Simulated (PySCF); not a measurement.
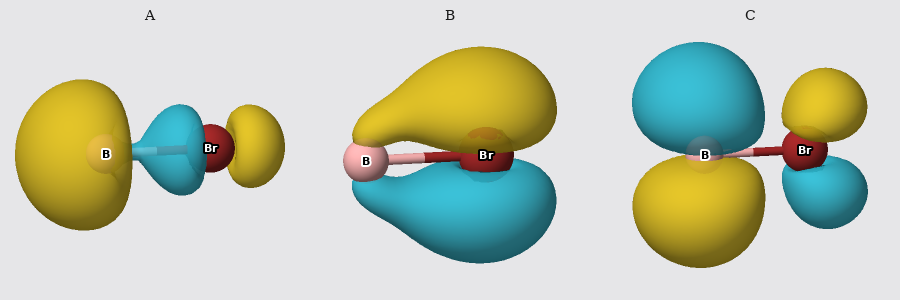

BBr. Three frontier orbitals, each drawn at the value that holds 80 % of its norm (yellow and cyan are the two phases), in no order; of a degenerate pair one member is drawn.

Method: PBE0/cc-pVTZ(-PP), non-relativistic Hamiltonian with scalar-relativistic core potentials where named, at a bond length of 1.898 Å (PySCF).

Q: Name the orbitals and rank them from lowest to highest energy.

A: Orbital B: π, occupied, −9.88 eV; mainly on Br (90 %).
Orbital A: σ, occupied, −7.40 eV; mainly on B (85 %).
Orbital C: π, empty, −2.08 eV; mainly on B (90 %).
